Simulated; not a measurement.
# SnH3ClF: molecular dynamics (part 1 of 3)

- system: SnH3ClF, multiplicity 2
- method: UHF/def2-SVP

It belongs to a series of runs on one base structure; here: dynamics from the highest image of the converged band. Figures and captions count atoms from 1; the log counts them from 0 in places.

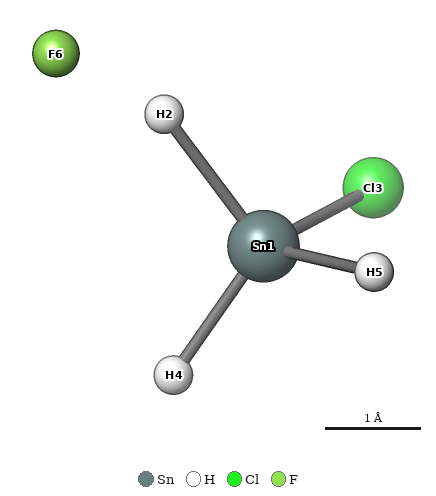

**Figure 1.** The input geometry (ball-and-stick view, seen at a tilt; atoms are numbered from 1 in the order of the input). Sticks mark near contacts.

### Input
```yaml
crystal:
  periodic: [false, false, false]
  atoms:
    - { symbol: Sn, position_ang: [-0.019463, -0.030922, 0.049178] }
    - { symbol: H, position_ang: [0.161234, -0.128528, 1.82502] }
    - { symbol: Cl, position_ang: [2.165549, -0.03607, -0.831703] }
    - { symbol: H, position_ang: [-0.738469, 1.444145, -0.387144] }
    - { symbol: H, position_ang: [-0.813104, -1.404511, -0.560091] }
    - { symbol: F, position_ang: [-0.122148, 0.155886, 3.14344] }
magnetization:
  spin_polarized: true
  initial_magnetization: 1
basis:
  gaussian: { orbitals: def2-SVP }
hamiltonian:
  xc: hf
md:
  timestep: 0.5
  n_steps: 200
  ensemble: nve
  temperature: 300.0
  initial_velocities: maxwell_boltzmann
  seed: 7625
```

Launched with:
```bash
dft run input.yaml --threads 1 --pin off --max-ram 2048MiB --backend cpu --events-out ev --progress --plain --runs-dir out
```

### Output
```
Engine: dft, aarch64-unknown-linux-gnu
Functional definition: HF
  exchange = exact_x
  correlation = 0
844 factors; integrals over basis functions are off by at most 3.3e-4 eV
mean field evaluation 1: about -21050.1975 eV, gradient 2.4e1 eV
mean field evaluation 2: about -21050.2554 eV, gradient 2.4e1 eV
mean field evaluation 4: about -21053.6896 eV, gradient 3.8e0 eV
mean field evaluation 8: about -21054.3159 eV, gradient 3.8e-1 eV
mean field evaluation 16: about -21054.3200 eV, gradient 1.7e-5 eV
mean field evaluation 32: about -21053.0615 eV, gradient 5.4e-1 eV
mean field evaluation 64: about -21053.8461 eV, gradient 1.5e0 eV
mean field evaluation 96: about -21053.0599 eV, gradient 1.8e-1 eV
mean field -21054.31999810 eV, -773.7319887994 hartree, gradient 1.7e-5 eV, S^2 0.793279; 0 other end points of the search recorded, 0 dependent functions left out
the calculation of the forces begins
reference -21054.31999810 eV, -773.7319887994 hartree; 26, 25 occupied and 47, 48 virtual orbitals, 844 factors
md step     0: t =     0.00 fs  T =   300.0 K  F+E_penalty+E_count = -21054.31999810 eV  E_kin = 0.155112 eV  conserved = -21054.16488610 eV  (160 SCF iters)
these checks for a lower state are left out or cut short: starts, cluster_reference, orbital_swaps, neighbouring_geometries, increment
844 factors; integrals over basis functions are off by at most 3.3e-4 eV
mean field evaluation 128: about -21054.3175 eV, gradient 2.4e-4 eV
mean field -21054.31749309 eV, -773.7318967422 hartree, gradient 2.3e-5 eV, S^2 0.793051; 0 other end points of the search recorded, 0 dependent functions left out
the calculation of the forces begins
reference -21054.31749309 eV, -773.7318967422 hartree; 26, 25 occupied and 47, 48 virtual orbitals, 844 factors
md step     1: t =     0.50 fs  T =   295.2 K  F+E_penalty+E_count = -21054.31749309 eV  E_kin = 0.152606 eV  conserved = -21054.16488692 eV  (68 SCF iters)
[... from here on the SCF iterations and repeated set-up lines of each step are left out, up to the last step ...]
md step     2: t =     1.00 fs  T =   281.2 K  F+E_penalty+E_count = -21054.31022845 eV  E_kin = 0.145390 eV  conserved = -21054.16483865 eV  (68 SCF iters)
md step     3: t =     1.50 fs  T =   259.8 K  F+E_penalty+E_count = -21054.29906664 eV  E_kin = 0.134324 eV  conserved = -21054.16474253 eV  (68 SCF iters)
md step     4: t =     2.00 fs  T =   234.0 K  F+E_penalty+E_count = -21054.28560567 eV  E_kin = 0.120994 eV  conserved = -21054.16461154 eV  (56 SCF iters)
md step     5: t =     2.50 fs  T =   207.9 K  F+E_penalty+E_count = -21054.27196698 eV  E_kin = 0.107497 eV  conserved = -21054.16446952 eV  (57 SCF iters)
md step     6: t =     3.00 fs  T =   185.8 K  F+E_penalty+E_count = -21054.26041801 eV  E_kin = 0.096071 eV  conserved = -21054.16434723 eV  (58 SCF iters)
md step     7: t =     3.50 fs  T =   171.4 K  F+E_penalty+E_count = -21054.25289859 eV  E_kin = 0.088626 eV  conserved = -21054.16427296 eV  (59 SCF iters)
md step     8: t =     4.00 fs  T =   166.9 K  F+E_penalty+E_count = -21054.25058259 eV  E_kin = 0.086318 eV  conserved = -21054.16426439 eV  (58 SCF iters)
md step     9: t =     4.50 fs  T =   172.7 K  F+E_penalty+E_count = -21054.25360976 eV  E_kin = 0.089288 eV  conserved = -21054.16432180 eV  (59 SCF iters)
md step    10: t =     5.00 fs  T =   186.9 K  F+E_penalty+E_count = -21054.26108161 eV  E_kin = 0.096654 eV  conserved = -21054.16442798 eV  (57 SCF iters)
md step    11: t =     5.50 fs  T =   206.5 K  F+E_penalty+E_count = -21054.27132156 eV  E_kin = 0.106766 eV  conserved = -21054.16455531 eV  (60 SCF iters)
md step    12: t =     6.00 fs  T =   227.5 K  F+E_penalty+E_count = -21054.28230403 eV  E_kin = 0.117630 eV  conserved = -21054.16467378 eV  (70 SCF iters)
md step    13: t =     6.50 fs  T =   246.3 K  F+E_penalty+E_count = -21054.29211738 eV  E_kin = 0.127357 eV  conserved = -21054.16476027 eV  (70 SCF iters)
md step    14: t =     7.00 fs  T =   260.2 K  F+E_penalty+E_count = -21054.29932967 eV  E_kin = 0.134527 eV  conserved = -21054.16480293 eV  (70 SCF iters)
md step    15: t =     7.50 fs  T =   267.6 K  F+E_penalty+E_count = -21054.30318633 eV  E_kin = 0.138385 eV  conserved = -21054.16480169 eV  (65 SCF iters)
md step    16: t =     8.00 fs  T =   268.6 K  F+E_penalty+E_count = -21054.30362963 eV  E_kin = 0.138865 eV  conserved = -21054.16476510 eV  (65 SCF iters)
md step    17: t =     8.50 fs  T =   264.0 K  F+E_penalty+E_count = -21054.30117972 eV  E_kin = 0.136473 eV  conserved = -21054.16470656 eV  (65 SCF iters)
md step    18: t =     9.00 fs  T =   255.5 K  F+E_penalty+E_count = -21054.29673535 eV  E_kin = 0.132095 eV  conserved = -21054.16464045 eV  (65 SCF iters)
md step    19: t =     9.50 fs  T =   245.2 K  F+E_penalty+E_count = -21054.29135420 eV  E_kin = 0.126775 eV  conserved = -21054.16457898 eV  (65 SCF iters)
md step    20: t =    10.00 fs  T =   235.1 K  F+E_penalty+E_count = -21054.28606051 eV  E_kin = 0.121530 eV  conserved = -21054.16453020 eV  (66 SCF iters)
md step    21: t =    10.50 fs  T =   226.7 K  F+E_penalty+E_count = -21054.28171275 eV  E_kin = 0.117216 eV  conserved = -21054.16449706 eV  (65 SCF iters)
md step    22: t =    11.00 fs  T =   221.4 K  F+E_penalty+E_count = -21054.27894722 eV  E_kin = 0.114470 eV  conserved = -21054.16447769 eV  (56 SCF iters)
md step    23: t =    11.50 fs  T =   220.0 K  F+E_penalty+E_count = -21054.27819513 eV  E_kin = 0.113729 eV  conserved = -21054.16446650 eV  (55 SCF iters)
md step    24: t =    12.00 fs  T =   223.0 K  F+E_penalty+E_count = -21054.27975284 eV  E_kin = 0.115296 eV  conserved = -21054.16445714 eV  (55 SCF iters)
md step    25: t =    12.50 fs  T =   231.0 K  F+E_penalty+E_count = -21054.28386616 eV  E_kin = 0.119420 eV  conserved = -21054.16444580 eV  (46 SCF iters)
md step    26: t =    13.00 fs  T =   244.4 K  F+E_penalty+E_count = -21054.29078153 eV  E_kin = 0.126348 eV  conserved = -21054.16443378 eV  (46 SCF iters)
md step    27: t =    13.50 fs  T =   263.6 K  F+E_penalty+E_count = -21054.30072461 eV  E_kin = 0.136296 eV  conserved = -21054.16442856 eV  (46 SCF iters)
md step    28: t =    14.00 fs  T =   288.9 K  F+E_penalty+E_count = -21054.31379103 eV  E_kin = 0.149350 eV  conserved = -21054.16444146 eV  (46 SCF iters)
md step    29: t =    14.50 fs  T =   319.7 K  F+E_penalty+E_count = -21054.32977818 eV  E_kin = 0.165294 eV  conserved = -21054.16448423 eV  (72 SCF iters)
md step    30: t =    15.00 fs  T =   354.8 K  F+E_penalty+E_count = -21054.34802096 eV  E_kin = 0.183458 eV  conserved = -21054.16456261 eV  (49 SCF iters)
md step    31: t =    15.50 fs  T =   391.9 K  F+E_penalty+E_count = -21054.36732025 eV  E_kin = 0.202649 eV  conserved = -21054.16467150 eV  (49 SCF iters)
md step    32: t =    16.00 fs  T =   427.9 K  F+E_penalty+E_count = -21054.38603419 eV  E_kin = 0.221241 eV  conserved = -21054.16479344 eV  (47 SCF iters)
md step    33: t =    16.50 fs  T =   459.2 K  F+E_penalty+E_count = -21054.40235057 eV  E_kin = 0.237449 eV  conserved = -21054.16490178 eV  (47 SCF iters)
md step    34: t =    17.00 fs  T =   483.0 K  F+E_penalty+E_count = -21054.41469019 eV  E_kin = 0.249721 eV  conserved = -21054.16496899 eV  (47 SCF iters)
md step    35: t =    17.50 fs  T =   497.4 K  F+E_penalty+E_count = -21054.42212590 eV  E_kin = 0.257151 eV  conserved = -21054.16497447 eV  (46 SCF iters)
md step    36: t =    18.00 fs  T =   502.4 K  F+E_penalty+E_count = -21054.42468467 eV  E_kin = 0.259772 eV  conserved = -21054.16491286 eV  (48 SCF iters)
md step    37: t =    18.50 fs  T =   500.2 K  F+E_penalty+E_count = -21054.42341502 eV  E_kin = 0.258617 eV  conserved = -21054.16479772 eV  (48 SCF iters)
md step    38: t =    19.00 fs  T =   494.2 K  F+E_penalty+E_count = -21054.42017138 eV  E_kin = 0.255512 eV  conserved = -21054.16465913 eV  (48 SCF iters)
md step    39: t =    19.50 fs  T =   488.6 K  F+E_penalty+E_count = -21054.41715605 eV  E_kin = 0.252622 eV  conserved = -21054.16453359 eV  (48 SCF iters)
md step    40: t =    20.00 fs  T =   487.2 K  F+E_penalty+E_count = -21054.41635517 eV  E_kin = 0.251901 eV  conserved = -21054.16445406 eV  (48 SCF iters)
md step    41: t =    20.50 fs  T =   492.4 K  F+E_penalty+E_count = -21054.41904039 eV  E_kin = 0.254602 eV  conserved = -21054.16443816 eV  (49 SCF iters)
md step    42: t =    21.00 fs  T =   504.8 K  F+E_penalty+E_count = -21054.42549861 eV  E_kin = 0.261015 eV  conserved = -21054.16448380 eV  (50 SCF iters)
md step    43: t =    21.50 fs  T =   523.1 K  F+E_penalty+E_count = -21054.43505913 eV  E_kin = 0.270487 eV  conserved = -21054.16457168 eV  (48 SCF iters)
md step    44: t =    22.00 fs  T =   544.8 K  F+E_penalty+E_count = -21054.44637944 eV  E_kin = 0.281705 eV  conserved = -21054.16467473 eV  (48 SCF iters)
md step    45: t =    22.50 fs  T =   566.9 K  F+E_penalty+E_count = -21054.45786071 eV  E_kin = 0.293094 eV  conserved = -21054.16476659 eV  (49 SCF iters)
md step    46: t =    23.00 fs  T =   586.5 K  F+E_penalty+E_count = -21054.46805066 eV  E_kin = 0.303221 eV  conserved = -21054.16482952 eV  (50 SCF iters)
md step    47: t =    23.50 fs  T =   601.6 K  F+E_penalty+E_count = -21054.47592247 eV  E_kin = 0.311065 eV  conserved = -21054.16485701 eV  (50 SCF iters)
md step    48: t =    24.00 fs  T =   611.4 K  F+E_penalty+E_count = -21054.48098870 eV  E_kin = 0.316137 eV  conserved = -21054.16485168 eV  (50 SCF iters)
md step    49: t =    24.50 fs  T =   615.9 K  F+E_penalty+E_count = -21054.48327135 eV  E_kin = 0.318449 eV  conserved = -21054.16482214 eV  (50 SCF iters)
md step    50: t =    25.00 fs  T =   615.8 K  F+E_penalty+E_count = -21054.48317912 eV  E_kin = 0.318401 eV  conserved = -21054.16477852 eV  (50 SCF iters)
md step    51: t =    25.50 fs  T =   612.4 K  F+E_penalty+E_count = -21054.48136777 eV  E_kin = 0.316623 eV  conserved = -21054.16474478 eV  (51 SCF iters)
md step    52: t =    26.00 fs  T =   607.0 K  F+E_penalty+E_count = -21054.47853891 eV  E_kin = 0.313841 eV  conserved = -21054.16469812 eV  (47 SCF iters)
md step    53: t =    26.50 fs  T =   601.1 K  F+E_penalty+E_count = -21054.47542666 eV  E_kin = 0.310770 eV  conserved = -21054.16465616 eV  (51 SCF iters)
md step    54: t =    27.00 fs  T =   595.8 K  F+E_penalty+E_count = -21054.47268753 eV  E_kin = 0.308068 eV  conserved = -21054.16461923 eV  (51 SCF iters)
md step    55: t =    27.50 fs  T =   592.4 K  F+E_penalty+E_count = -21054.47090416 eV  E_kin = 0.306318 eV  conserved = -21054.16458594 eV  (53 SCF iters)
md step    56: t =    28.00 fs  T =   591.9 K  F+E_penalty+E_count = -21054.47060038 eV  E_kin = 0.306045 eV  conserved = -21054.16455496 eV  (256 SCF iters)
md step    57: t =    28.50 fs  T =   595.2 K  F+E_penalty+E_count = -21054.47225836 eV  E_kin = 0.307732 eV  conserved = -21054.16452601 eV  (52 SCF iters)
md step    58: t =    29.00 fs  T =   603.1 K  F+E_penalty+E_count = -21054.47631652 eV  E_kin = 0.311815 eV  conserved = -21054.16450154 eV  (52 SCF iters)
md step    59: t =    29.50 fs  T =   616.3 K  F+E_penalty+E_count = -21054.48312919 eV  E_kin = 0.318642 eV  conserved = -21054.16448707 eV  (52 SCF iters)
md step    60: t =    30.00 fs  T =   635.1 K  F+E_penalty+E_count = -21054.49288329 eV  E_kin = 0.328393 eV  conserved = -21054.16448988 eV  (52 SCF iters)
md step    61: t =    30.50 fs  T =   659.5 K  F+E_penalty+E_count = -21054.50548766 eV  E_kin = 0.340970 eV  conserved = -21054.16451727 eV  (51 SCF iters)
md step    62: t =    31.00 fs  T =   688.3 K  F+E_penalty+E_count = -21054.52046839 eV  E_kin = 0.355895 eV  conserved = -21054.16457294 eV  (53 SCF iters)
md step    63: t =    31.50 fs  T =   720.0 K  F+E_penalty+E_count = -21054.53692049 eV  E_kin = 0.372267 eV  conserved = -21054.16465380 eV  (53 SCF iters)
md step    64: t =    32.00 fs  T =   752.0 K  F+E_penalty+E_count = -21054.55356310 eV  E_kin = 0.388815 eV  conserved = -21054.16474825 eV  (52 SCF iters)
md step    65: t =    32.50 fs  T =   781.5 K  F+E_penalty+E_count = -21054.56892232 eV  E_kin = 0.404085 eV  conserved = -21054.16483724 eV  (53 SCF iters)
md step    66: t =    33.00 fs  T =   806.0 K  F+E_penalty+E_count = -21054.58162412 eV  E_kin = 0.416726 eV  conserved = -21054.16489841 eV  (51 SCF iters)
md step    67: t =    33.50 fs  T =   823.6 K  F+E_penalty+E_count = -21054.59073221 eV  E_kin = 0.425819 eV  conserved = -21054.16491303 eV  (52 SCF iters)
md step    68: t =    34.00 fs  T =   833.9 K  F+E_penalty+E_count = -21054.59602946 eV  E_kin = 0.431157 eV  conserved = -21054.16487249 eV  (51 SCF iters)
md step    69: t =    34.50 fs  T =   838.1 K  F+E_penalty+E_count = -21054.59813990 eV  E_kin = 0.433356 eV  conserved = -21054.16478385 eV  (53 SCF iters)
md step    70: t =    35.00 fs  T =   838.9 K  F+E_penalty+E_count = -21054.59842008 eV  E_kin = 0.433751 eV  conserved = -21054.16466911 eV  (52 SCF iters)
md step    71: t =    35.50 fs  T =   839.5 K  F+E_penalty+E_count = -21054.59862547 eV  E_kin = 0.434066 eV  conserved = -21054.16455961 eV  (52 SCF iters)
md step    72: t =    36.00 fs  T =   843.2 K  F+E_penalty+E_count = -21054.60043917 eV  E_kin = 0.435954 eV  conserved = -21054.16448532 eV  (47 SCF iters)
md step    73: t =    36.50 fs  T =   852.1 K  F+E_penalty+E_count = -21054.60501588 eV  E_kin = 0.440551 eV  conserved = -21054.16446535 eV  (52 SCF iters)
md step    74: t =    37.00 fs  T =   866.8 K  F+E_penalty+E_count = -21054.61269231 eV  E_kin = 0.448191 eV  conserved = -21054.16450162 eV  (53 SCF iters)
md step    75: t =    37.50 fs  T =   886.5 K  F+E_penalty+E_count = -21054.62295522 eV  E_kin = 0.458376 eV  conserved = -21054.16457891 eV  (53 SCF iters)
md step    76: t =    38.00 fs  T =   909.0 K  F+E_penalty+E_count = -21054.63465888 eV  E_kin = 0.469986 eV  conserved = -21054.16467315 eV  (53 SCF iters)
md step    77: t =    38.50 fs  T =   931.5 K  F+E_penalty+E_count = -21054.64638699 eV  E_kin = 0.481628 eV  conserved = -21054.16475913 eV  (53 SCF iters)
md step    78: t =    39.00 fs  T =   951.6 K  F+E_penalty+E_count = -21054.65682886 eV  E_kin = 0.492010 eV  conserved = -21054.16481883 eV  (52 SCF iters)
md step    79: t =    39.50 fs  T =   967.4 K  F+E_penalty+E_count = -21054.66505473 eV  E_kin = 0.500210 eV  conserved = -21054.16484483 eV  (53 SCF iters)
md step    80: t =    40.00 fs  T =   978.3 K  F+E_penalty+E_count = -21054.67063842 eV  E_kin = 0.505799 eV  conserved = -21054.16483898 eV  (53 SCF iters)
md step    81: t =    40.50 fs  T =   984.1 K  F+E_penalty+E_count = -21054.67363650 eV  E_kin = 0.508827 eV  conserved = -21054.16480956 eV  (53 SCF iters)
md step    82: t =    41.00 fs  T =   985.8 K  F+E_penalty+E_count = -21054.67446838 eV  E_kin = 0.509701 eV  conserved = -21054.16476738 eV  (55 SCF iters)
md step    83: t =    41.50 fs  T =   984.5 K  F+E_penalty+E_count = -21054.67375485 eV  E_kin = 0.509032 eV  conserved = -21054.16472263 eV  (92 SCF iters)
md step    84: t =    42.00 fs  T =   981.5 K  F+E_penalty+E_count = -21054.67216324 eV  E_kin = 0.507480 eV  conserved = -21054.16468284 eV  (98 SCF iters)
md step    85: t =    42.50 fs  T =   977.9 K  F+E_penalty+E_count = -21054.67029065 eV  E_kin = 0.505639 eV  conserved = -21054.16465210 eV  (59 SCF iters)
md step    86: t =    43.00 fs  T =   974.7 K  F+E_penalty+E_count = -21054.66859870 eV  E_kin = 0.503968 eV  conserved = -21054.16463109 eV  (59 SCF iters)
md step    87: t =    43.50 fs  T =   972.4 K  F+E_penalty+E_count = -21054.66739967 eV  E_kin = 0.502782 eV  conserved = -21054.16461796 eV  (60 SCF iters)
md step    88: t =    44.00 fs  T =   971.4 K  F+E_penalty+E_count = -21054.66688324 eV  E_kin = 0.502274 eV  conserved = -21054.16460931 eV  (60 SCF iters)
md step    89: t =    44.50 fs  T =   972.0 K  F+E_penalty+E_count = -21054.66716716 eV  E_kin = 0.502567 eV  conserved = -21054.16460063 eV  (106 SCF iters)
```

The run behind this (6 atoms in its input) needed 8.7 min (wall time) on one thread of Arm Neoverse V1, with a peak memory of 0.21 GiB. The host was shared with other jobs. The program was a development build.
